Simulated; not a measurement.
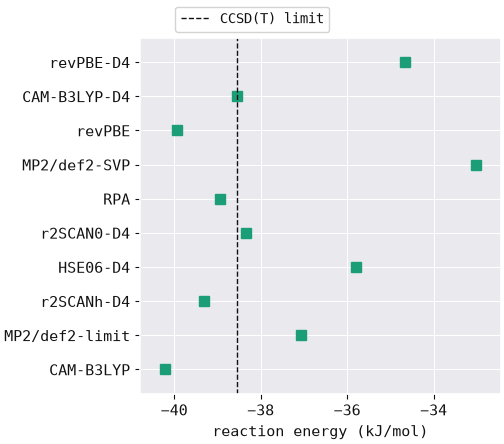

Electronic reaction energy of CH₄F₂OSi (C[Si](O)(F)F) + HF (F) → CH₃F₃Si (C[Si](F)(F)F) + H₂O (O) (SMILES in brackets) at several levels (functionals in def2-TZVPP unless a basis is named), isolated molecules at PBE0-D4 triple-zeta geometries, minima by their frequencies, no zero-point or thermal terms. The line is frozen-core CCSD(T) at the basis limit (MP2 extrapolated from triple and quadruple zeta, plus CCSD(T) less MP2 in a smaller set). RPA holds a correlation term that converges slowly with the basis, so part of the distance to the limit is basis error. No dispersion term is added to revPBE and CAM-B3LYP. The distance of MP2/def2-SVP to the limit includes basis error.

> What range do the values span, the line included?

From −40.2 kJ/mol (CAM-B3LYP) to −33.0 kJ/mol (MP2/def2-SVP).

> Give the values.

```csv
level,kJ/mol,less CCSD(T) limit
revPBE-D4,−34.7,3.9
CAM-B3LYP-D4,−38.5,0.0
revPBE,−39.9,−1.4
MP2/def2-SVP,−33.0,5.5
RPA,−38.9,−0.4
r2SCAN0-D4,−38.3,0.2
HSE06-D4,−35.8,2.7
r2SCANh-D4,−39.3,−0.8
MP2/def2-limit,−37.1,1.5
CAM-B3LYP,−40.2,−1.7
CCSD(T) limit,−38.5,0.0
```
